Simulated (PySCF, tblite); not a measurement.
# C4H10F2GeSi: geometry, infrared bands and NMR shifts

Aim: predict the infrared bands and NMR shifts of C4H10F2GeSi (`FC(F)C1([SiH3])[CH2][GeH2][CH2]1`).

Programs: tblite 0.8.0 and PySCF 2.14.0, with density-fitted response routines of our own. Each step states its level of theory. These are calculated values for one molecule in the gas phase, unless marked as measured. Atoms count from 0, in the outputs and in this text.

### 1 The starting structure

18 atoms, charge 0, multiplicity 1; geometry from: force field or distance geometry start.

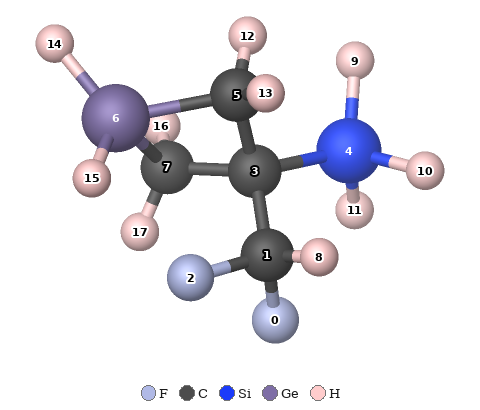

The starting geometry (fluorine light blue, carbon dark grey, silicon blue, germanium purple, hydrogen pink), atoms numbered; sticks join atoms by distance.

### 2 Optimising the geometry with GFN2-xTB

The job: settings as JSON, then the geometry in Å.

```
{"job": {"kind": "relax", "xc": "GFN2-xTB", "basis": "xTB"}, "charge": 0, "multiplicity": 1}
F     -1.347700    -1.174800     1.772300
C     -0.529500    -1.372000     0.654800
F      0.691400    -1.822200     1.227000
C     -0.310000    -0.029600    -0.002000
Si    -1.942500     0.656800    -0.520900
C      0.649600    -0.014000    -1.149200
Ge     2.184600     0.176800    -0.009700
C      0.586400     0.831400     0.836700
H     -0.904900    -2.162100     0.015300
H     -1.800500     1.714200    -1.521800
H     -2.671500    -0.468400    -1.162500
H     -2.792400     1.064100     0.619900
H      0.498400     0.935000    -1.722500
H      0.720000    -0.917600    -1.777200
H      3.171600     1.309800    -0.349200
H      2.741000    -1.163800     0.456400
H      0.459200     1.912700     0.719900
H      0.587900     0.530000     1.901200
```

Launch:

```console
$ OMP_NUM_THREADS=1 python probes_run.py task.json out
```

This one command runs all jobs of the session in turn.

Log:

```text
step      E/eV     max force
  0    -727.18321    3.477
  1    -727.56609    1.454
  2    -727.70801    1.264
  3    -727.85044    0.720
  4    -727.92490    0.705
  5    -727.96981    0.465
  6    -728.00655    0.381
  7    -728.03202    0.342
  8    -728.04825    0.335
  9    -728.06083    0.306
 10    -728.07120    0.303
 11    -728.08165    0.278
 12    -728.09199    0.265
 13    -728.09981    0.217
 14    -728.10483    0.161
 15    -728.10874    0.139
 16    -728.11282    0.192
 17    -728.11768    0.220
 18    -728.12300    0.192
 19    -728.12813    0.155
 20    -728.13282    0.208
 21    -728.13731    0.215
 22    -728.14150    0.143
 23    -728.14478    0.146
 24    -728.14726    0.132
 25    -728.14962    0.152
 26    -728.15183    0.131
 27    -728.15346    0.097
 28    -728.15452    0.082
 29    -728.15537    0.075
 30    -728.15639    0.114
 31    -728.15775    0.128
 32    -728.15937    0.111
 33    -728.16093    0.089
 34    -728.16221    0.087
 35    -728.16318    0.080
 36    -728.16390    0.061
 37    -728.16451    0.067
 38    -728.16510    0.065
 39    -728.16559    0.051
 40    -728.16589    0.038
 41    -728.16606    0.029
 42    -728.16621    0.034
 43    -728.16638    0.038
 44    -728.16655    0.034
 45    -728.16667    0.025
 46    -728.16677    0.024
 47    -728.16692    0.033
 48    -728.16713    0.044
 49    -728.16738    0.048
 50    -728.16755    0.031
 51    -728.16765    0.021
 52    -728.16773    0.026
 53    -728.16784    0.025
 54    -728.16796    0.030
 55    -728.16808    0.021
 56    -728.16819    0.025
 57    -728.16830    0.029
 58    -728.16844    0.035
 59    -728.16859    0.036
 60    -728.16872    0.025
 61    -728.16883    0.025
 62    -728.16895    0.026
 63    -728.16908    0.030
 64    -728.16921    0.030
 65    -728.16931    0.024
 66    -728.16937    0.017
 67    -728.16941    0.020
 68    -728.16946    0.019
 69    -728.16952    0.019
 70    -728.16959    0.021
 71    -728.16965    0.025
 72    -728.16970    0.024
 73    -728.16976    0.019
 74    -728.16982    0.018
 75    -728.16988    0.021
 76    -728.16993    0.017
 77    -728.16996    0.015
 78    -728.17000    0.017
 79    -728.17004    0.017
 80    -728.17009    0.023
 81    -728.17015    0.023
 82    -728.17021    0.018
 83    -728.17030    0.024
 84    -728.17042    0.031
 85    -728.17053    0.026
 86    -728.17060    0.016
 87    -728.17064    0.014
 88    -728.17067    0.015
 89    -728.17070    0.017
 90    -728.17074    0.014
 91    -728.17077    0.016
 92    -728.17080    0.019
 93    -728.17084    0.016
 94    -728.17088    0.017
 95    -728.17092    0.011
 96    -728.17095    0.012
 97    -728.17098    0.013
 98    -728.17100    0.011
 99    -728.17101    0.010
```

Step by step: (not every step is listed)

| step | energy from step 0 (eV) | largest force (eV/Å) |
| --- | --- | --- |
| 0 | 0.0000 | 3.4768 |
| 1 | -0.3829 | 1.4543 |
| 2 | -0.5248 | 1.2641 |
| 3 | -0.6672 | 0.7204 |
| 4 | -0.7417 | 0.7045 |
| 5 | -0.7866 | 0.4651 |
| 6 | -0.8233 | 0.3806 |
| 7 | -0.8488 | 0.3415 |
| 8 | -0.8650 | 0.3348 |
| 16 | -0.9296 | 0.1918 |
| 24 | -0.9640 | 0.1316 |
| 32 | -0.9762 | 0.1115 |
| 40 | -0.9827 | 0.0377 |
| 48 | -0.9839 | 0.0442 |
| 56 | -0.9850 | 0.0248 |
| 64 | -0.9860 | 0.0299 |
| 72 | -0.9865 | 0.0241 |
| 80 | -0.9869 | 0.0228 |
| 88 | -0.9875 | 0.0149 |
| 94 | -0.9877 | 0.0173 |
| 95 | -0.9877 | 0.0114 |
| 96 | -0.9877 | 0.0118 |
| 97 | -0.9878 | 0.0130 |
| 98 | -0.9878 | 0.0113 |
| 99 | -0.9878 | 0.0096 |

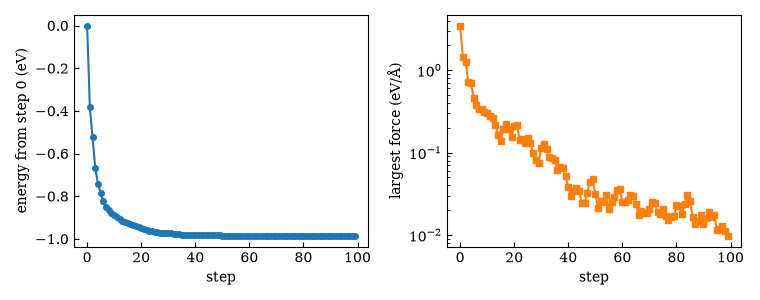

Energy and largest force along the relaxation.

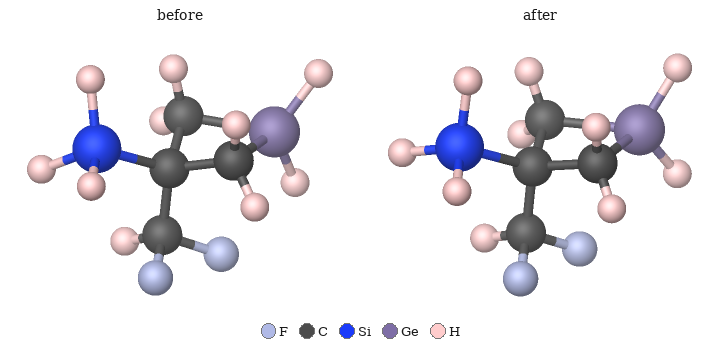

Before and after, at one scale.

Distances of close pairs at the start and the end, largest changes first:

| bond | before (Å) | after (Å) | change (Å) |
| --- | --- | --- | --- |
| C5–Ge6 | 1.921 | 1.995 | +0.074 |
| Ge6–C7 | 1.923 | 1.990 | +0.067 |
| C3–Si4 | 1.845 | 1.906 | +0.061 |
| C1–F2 | 1.422 | 1.370 | -0.052 |
| C3–C5 | 1.496 | 1.543 | +0.048 |
| C3–C7 | 1.499 | 1.544 | +0.045 |
| F0–C1 | 1.399 | 1.356 | -0.043 |
| C5–H12 | 1.119 | 1.090 | -0.029 |

The final coordinates are the input of the step that follows.

### 3 Vibrational analysis with GFN2-xTB

The job: settings as JSON, then the geometry in Å.

```
{"job": {"kind": "ir", "xc": "GFN2-xTB", "basis": "xTB"}, "charge": 0, "multiplicity": 1}
F     -1.265473    -1.283777     1.749072
C     -0.506572    -1.366035     0.628033
F      0.690830    -1.889350     1.038180
C     -0.301809    -0.022649    -0.022310
Si    -1.989207     0.728367    -0.493332
C      0.681120    -0.227357    -1.194619
Ge     2.197953     0.242735     0.013419
C      0.540826     0.850313     0.932530
H     -0.974257    -2.110965    -0.032992
H     -1.694789     1.979246    -1.194120
H     -2.666720    -0.212107    -1.389399
H     -2.766544     0.972433     0.716675
H      0.537161     0.530530    -1.964250
H      0.602177    -1.205736    -1.666492
H      3.141371     1.322973    -0.485884
H      3.045934    -0.849374     0.603523
H      0.354654     1.910990     0.766015
H      0.364587     0.636081     1.984294
```

Log:

```text
mode    cm-1     km/mol
  1      80.3      1.72
  2     112.4      0.96
  3     120.5      1.57
  4     157.6      1.60
  5     193.5      0.93
  6     238.6      7.30
  7     275.1      4.99
  8     320.6      5.99
  9     400.0      9.59
 10     425.2     28.63
 11     450.9      0.09
 12     460.4      4.59
 13     536.5     30.87
 14     548.5     14.90
 15     565.0     65.96
 16     573.3     80.67
 17     596.1     88.59
 18     630.9     22.50
 19     727.3     18.34
 20     763.4    200.06
 21     773.1    166.57
 22     780.9    397.21
 23     790.2     68.62
 24     804.2    216.10
 25     843.4    138.18
 26     946.0     25.12
 27     979.0    147.32
 28    1039.2     33.74
 29    1048.2     19.03
 30    1072.7    102.16
 31    1113.1     10.59
 32    1154.7      4.09
 33    1191.8      3.95
 34    1225.0     23.96
 35    1277.6     16.99
 36    1299.4     49.13
 37    1452.7      2.11
 38    1457.6      1.08
 39    1860.4    392.37
 40    1984.2    441.41
 41    2260.4    270.55
 42    2274.3    297.59
 43    2319.1    268.65
 44    2888.9     50.39
 45    2970.5      9.94
 46    2975.0     69.21
 47    2984.1     34.21
 48    3003.6     20.55
```

Hardware: 1 thread of Arm Neoverse N1, shared host.

Which atoms move in the most intense modes:

| cm⁻¹ | km/mol | atoms |
| --- | --- | --- |
| 763 | 200.1 | H10 54 %, H11 38 % |
| 781 | 397.2 | H9 24 %, H10 18 %, H11 14 %, C7 12 % |
| 804 | 216.1 | C7 25 %, C5 16 %, H15 14 %, H14 10 % |
| 1860 | 392.4 | H14 87 %, H15 12 % |
| 1984 | 441.4 | H15 87 %, H14 12 % |
| 2260 | 270.6 | H10 96 % |
| 2274 | 297.6 | H9 96 % |
| 2319 | 268.6 | H11 97 % |

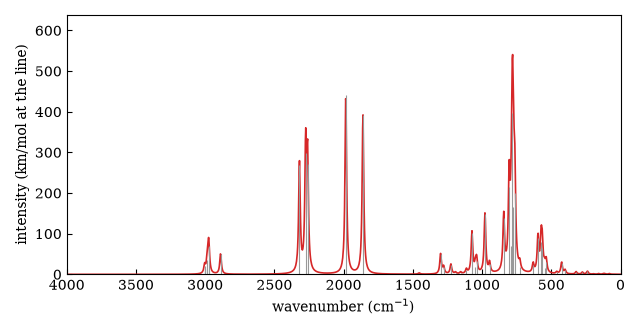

The infrared spectrum from these modes, unscaled. Lines are broadened to a width of 14 cm⁻¹ (Lorentzian).

### 4 NMR shieldings: PBE0/pcSseg-1

Settings changed since step 3:

```diff
@@ -1,2 +1,2 @@
-{"job": {"kind": "ir", "xc": "GFN2-xTB", "basis": "xTB"}, "charge": 0, "multiplicity": 1}
+{"job": {"kind": "nmr", "xc": "PBE0", "basis": "pcSseg-1"}, "charge": 0, "multiplicity": 1}
 F     -1.265473    -1.283777     1.749072
```

Level: GIAO PBE0/pcSseg-1 NMR shielding, non-relativistic, gas phase.

Log:

```text
coarse grid: 69872 points
cycle   1  E = -2723.4322527125  dE =  2.282e-01  |g| = 1.089e+00  |ddm| = 3.891e+00
cycle   2  E = -2723.3320573082  dE =  1.002e-01  |g| = 1.303e+00  |ddm| = 1.288e+00
cycle   3  E = -2723.5586336247  dE = -2.266e-01  |g| = 1.272e-01  |ddm| = 8.365e-01
cycle   4  E = -2723.5612185293  dE = -2.585e-03  |g| = 4.923e-02  |ddm| = 1.066e-01
cycle   5  E = -2723.5614948616  dE = -2.763e-04  |g| = 6.267e-03  |ddm| = 3.310e-02
cycle   6  E = -2723.5615009011  dE = -6.040e-06  |g| = 2.027e-03  |ddm| = 8.055e-03
final grid: 146728 points
cycle   7  E = -2723.5615537262  dE =  4.643e-07  |g| = 2.749e-03  |ddm| = 5.374e-03
cycle   8  E = -2723.5615521577  dE =  1.569e-06  |g| = 4.105e-03  |ddm| = 5.927e-03
cycle   9  E = -2723.5615551821  dE = -3.024e-06  |g| = 2.341e-04  |ddm| = 3.287e-03
cycle  10  E = -2723.5615551931  dE = -1.098e-08  |g| = 3.631e-05  |ddm| = 2.741e-04
cycle  11  E = -2723.5615551933  dE = -2.447e-10  |g| = 5.236e-06  |ddm| = 3.212e-05
converged SCF energy = -2723.5615551933

GIAO shielding tensors (ppm)
atom      isotropic    diamagn.    paramagn.     s11        s22        s33       span
  0 F      301.854     474.297    -172.443    195.621    330.223    379.716    184.095
  1 C       58.579     241.000    -182.421     35.245     66.695     73.796     38.551
  2 F      314.080     477.106    -163.027    217.517    335.174    389.549    172.032
  3 C      149.774     254.954    -105.180    139.117    150.894    159.312     20.194
  4 Si     410.123     880.833    -470.710    368.491    400.705    461.175     92.684
  5 C      162.832     249.529     -86.697    139.226    160.277    188.994     49.768
  6 Ge    1419.689    2755.977   -1336.288   1351.731   1371.321   1536.015    184.284
  7 C      166.080     249.456     -83.375    141.445    165.131    191.665     50.220
  8 H       25.455      30.128      -4.674     22.992     24.381     28.992      6.000
  9 H       27.988      29.812      -1.824     24.433     26.831     32.702      8.269
 10 H       27.911      29.394      -1.484     24.292     25.797     33.642      9.350
 11 H       27.780      29.223      -1.442     23.606     26.356     33.379      9.773
 12 H       29.776      31.617      -1.841     25.672     28.503     35.153      9.481
 13 H       30.273      31.257      -0.984     26.383     26.999     37.436     11.052
 14 H       26.680      28.843      -2.163     20.286     21.234     38.520     18.234
 15 H       26.511      29.174      -2.663     19.731     23.080     36.723     16.992
 16 H       29.872      31.553      -1.680     25.885     28.599     35.133      9.248
 17 H       29.647      30.817      -1.171     25.305     27.359     36.276     10.972
```

Wall time 85 s (1 thread of Arm Neoverse N1, shared host); peak memory 1.1 GiB.

The references, computed at this level on geometries of the same kind, shield at (ppm): 1H TMS 31.72, 13C TMS 186.9, 29Si TMS 349.2, 19F CFCl3 170.9, 73Ge GeMe4 1331. Their shielding less the atom's gives the shift. The references are single molecules in the gas phase, so shifts against H2O, NH3, PH3, H3PO4 or CFCl3 are not on the usual liquid scales and can be off by tens of ppm. Atoms listed in one row are averaged.

| atoms | environment | σ (ppm) | δ (ppm) |
| --- | --- | --- | --- |
| C1 | sp3 CH bonded to 2 F | 58.6 | 128.3 |
| C3 | fully substituted sp3 carbon bonded to Si | 149.8 | 37.2 |
| C5, C7 | sp3 CH2 bonded to Ge | 164.5 | 22.5 |
| H8 | hydrogen on an sp3 CH bonded to 2 F | 25.45 | 6.26 |
| H15 | hydrogen on a germanium bonded to 2 C, in a 4-membered ring | 26.51 | 5.21 |
| H14 | hydrogen on a germanium bonded to 2 C, in a 4-membered ring | 26.68 | 5.04 |
| H9, H10, H11 | hydrogen on a silicon bonded to C | 27.89 | 3.82 |
| H12, H16 | hydrogen on an sp3 CH2 bonded to Ge | 29.82 | 1.89 |
| H13, H17 | hydrogen on an sp3 CH2 bonded to Ge | 29.96 | 1.76 |
| F0, F2 | fluorine of a CF2 group | 308.0 | -137.0 |
| Si4 | silicon bonded to C, 3 H | 410.1 | -61.0 |
| Ge6 | germanium bonded to 2 C, 2 H, in a 4-membered ring | 1420 | -89 |

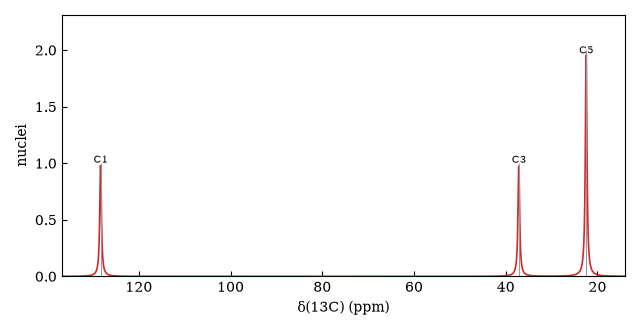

13C lines at the computed shifts, without couplings. Lines are broadened to a width of 0.42 ppm (Lorentzian).

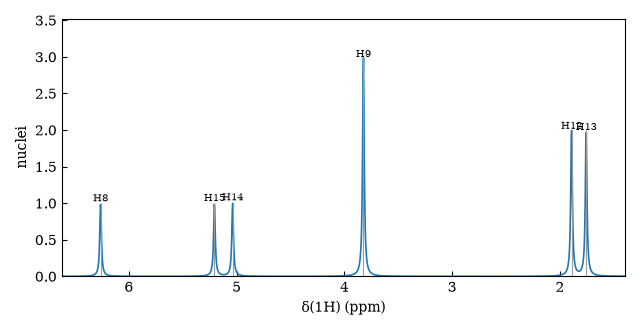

1H lines at the computed shifts, without couplings. Lines are broadened to a width of 0.02 ppm (Lorentzian).

Charges from the same density, by scheme (e):

| atoms | Mulliken | IAO | Hirshfeld | ESP fit |
| --- | --- | --- | --- | --- |
| F0, F2 | -0.30 | -0.30 | -0.09 | -0.20 |
| C1 | 0.66 | 0.44 | 0.14 | 0.27 |
| C3 | -0.80 | -0.25 | -0.09 | 0.10 |
| Si4 | 0.55 | 0.59 | 0.30 | 0.28 |
| C5, C7 | -0.33 | -0.50 | -0.16 | -0.50 |
| Ge6 | 0.41 | 0.62 | 0.33 | 0.47 |

Hirshfeld charges:

F0 -0.09; C1 0.14; F2 -0.08; C3 -0.09; Si4 0.30; C5 -0.16; Ge6 0.33; C7 -0.16; H8 0.05; H9 -0.07; H10 -0.08; H11 -0.07; H12 0.04; H13 0.03; H14 -0.08; H15 -0.07; H16 0.04; H17 0.03

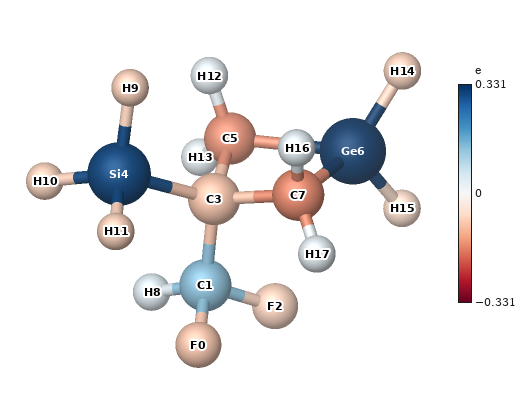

Hirshfeld charges, as colours on the atoms.

Mayer bond orders: F0–C1 0.94, C1–F2 0.91, C1–C3 0.95, C3–Si4 0.83, C3–C5 0.94, C5–Ge6 0.92, Ge6–C7 0.93, C7–C3 0.94.

Ring of atoms C3, C5, Ge6, C7: NICS(0) -0.2, NICS(1) -0.8, NICS(1)zz 1.5 ppm (means of both faces).

The two faces differ (NICS(1)zz 5.9 and -2.9 ppm).

### 5 What came out

```
                                                                 quantity                                   value
                                strongest single infrared mode (GFN2-xTB)                   1984 cm⁻¹, 441 km/mol
                                             zero-point energy (GFN2-xTB)                           75.7 kcal/mol
  13C shifts against TMS (PBE0/pcSseg-1, means over atoms taken as alike)                   128.3, 37.2, 22.5 ppm
   1H shifts against TMS (PBE0/pcSseg-1, means over atoms taken as alike)  6.26, 5.21, 5.04, 3.82, 1.89, 1.76 ppm
19F shifts against CFCl3 (PBE0/pcSseg-1, means over atoms taken as alike)                              -137.0 ppm
                                  29Si shifts against TMS (PBE0/pcSseg-1)                               -61.0 ppm
                                73Ge shifts against GeMe4 (PBE0/pcSseg-1)                                 -89 ppm
```

Over 99 steps the energy fell by 0.988 eV; of the close pairs, C5–Ge6 changed most, 1.921 to 1.995 Å. All 48 modes are real, so the xTB geometry is a minimum. The strongest single mode, at 1984 cm⁻¹, moves mainly H15. GFN2-xTB is a fitted tight-binding method: band positions and strengths are rough. Its intensities can rank the bands wrongly. H8 (hydrogen on an sp3 CH bonded to 2 F) lies farthest downfield among hydrogen, at 6.26 ppm; its carbon carries F, which withdraws density. Spin-orbit coupling is left out, which matters for shieldings and couplings at and beside the heavy atoms.
